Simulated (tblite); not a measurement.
**Relaxed scan of C$_{5}$H$_{11}$AlN$_{2}$**

- system: C$_{5}$H$_{11}$AlN$_{2}$, SMILES C1C[N](C2CC2)[AlH][NH]1
- method: GFN2-xTB relaxed scan under a harmonic restraint, gas phase (tblite 0.8.0)

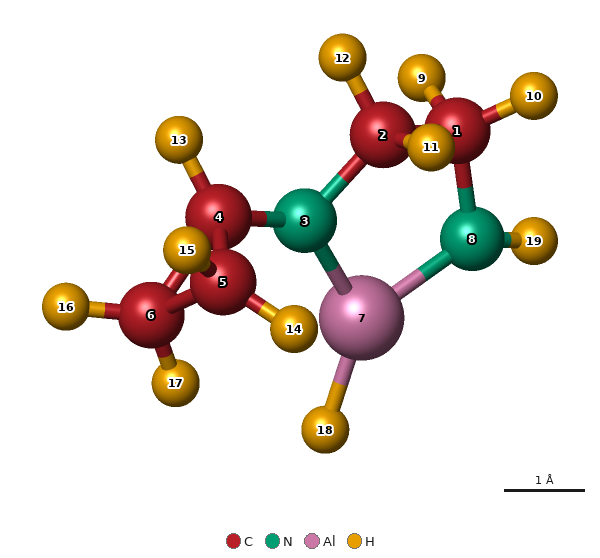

Fig. 1: The structure (ball-and-stick view, seen at a tilt; atoms are numbered from 1 in the order of the input). Sticks mark near contacts.

### Input file
```
{"job": {"xc": "GFN2-xTB", "basis": "xTB", "coordinate": [["t", [6, 1, 3, 2], 0.3333333333333333], ["t", [1, 3, 6, 2], 0.3333333333333333], ["t", [3, 6, 1, 2], 0.3333333333333333]], "kind": "drive"}, "charge": 0, "multiplicity": 1}
C     -2.359327    -0.203064     0.699095
C     -0.909648     0.127746     1.101792
N      0.012238    -0.273806     0.039747
C      1.382870    -0.284089     0.414755
C      2.254270     0.912658     0.135269
C      2.399606    -0.341395    -0.678096
Al    -0.913347    -0.272891    -1.497097
N     -2.518194    -0.078722    -0.755657
H     -2.595713    -1.223669     1.027960
H     -3.036511     0.480320     1.224923
H     -0.823829     1.205134     1.298435
H     -0.666486    -0.396293     2.035761
H      1.587224    -0.837205     1.331493
H      1.786768     1.762827    -0.339699
H      3.036393     1.166235     0.834957
H      3.281409    -0.949555    -0.545876
H      2.008945    -0.329071    -1.687950
H     -0.442993    -0.392054    -2.929442
H     -3.493480    -0.063856    -1.018626
```

The first line tells a small driver script what to run in tblite; the rest is the geometry in Å.

Machine: 1 CPU thread, shared host.

Launched with:
```bash
OMP_NUM_THREADS=1 python <driver script> task.json out
```

### What the program printed
```
point  coordinate     E/eV
  0     -6.800     -632.19347
  1     -4.600     -632.19132
  2     -2.500     -632.18731
  3     -0.400     -632.18154
  4      1.600     -632.17397
  5      3.700     -632.16484
  6      5.600     -632.15348
  7      7.800     -632.14143
```

### Key numbers

- outcome: converged
- wall time: 0.74 s
- peak memory: 0.19 GiB

Hardware: one thread of Arm Neoverse V2. The machine was shared with other jobs.
